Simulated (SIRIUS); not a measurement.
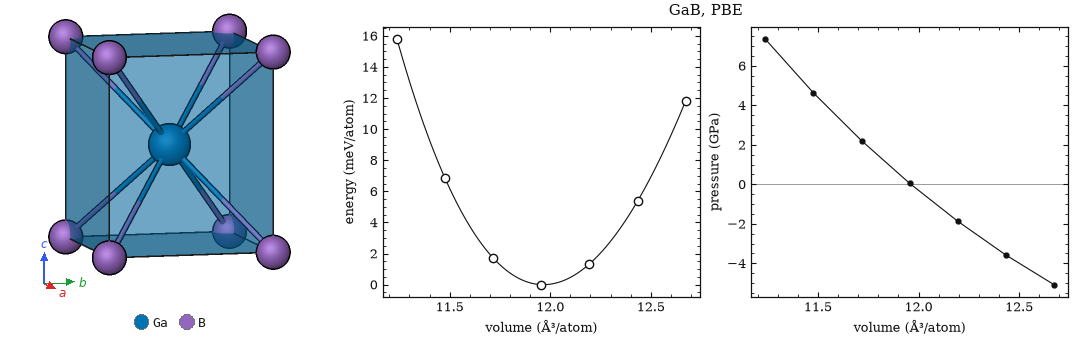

The plot gives the computed energy and pressure against volume for GaB, space group P4/mmm (No. 123) (cell built by us, not taken from a database). The conventional cell is drawn beside the plot.

Cell as given: a = 2.718 Å, b = 2.718 Å, c = 3.236 Å, α = 90.00°, β = 90.00°, γ = 90.00°; 2 atoms.

Calculation (SIRIUS 7.10.0): plane-wave DFT, no spin polarisation; energies at scaled volumes of the given cell, shape and fractions fixed, counted from the fit's minimum, third-order Birch-Murnaghan fit. Level: PBE.

| setting | value |
| --- | --- |
| k mesh | 10×10×8 |
| occupations | Fermi–Dirac |
| smearing width | 0.05 eV |
| potentials | dojo sr pbe 0.4.1 standard |
| wave cutoff | 1102 eV |
| density cutoff | 4408 eV |

> Give the fitted equation-of-state parameters.

A third-order Birch–Murnaghan fit gives V0 = 11.97 Å³/atom, B0 = 101 GPa and B′ = 4.8.

> How does the pressure vary with volume?

It falls from 7.35 GPa at volume 11.24 Å³/atom to −5.08 GPa at 12.67 Å³/atom, and changes sign near 11.96 Å³/atom.

Note: shape and atomic fractions are frozen while scaling, which makes layered, chain and framework solids too stiff.

Run time: a run of the PBE equation of state behind this (2 atoms in its input) took 5.3 min of wall time on one thread of Arm Neoverse V1. The host was shared with other jobs, which can slow a run.
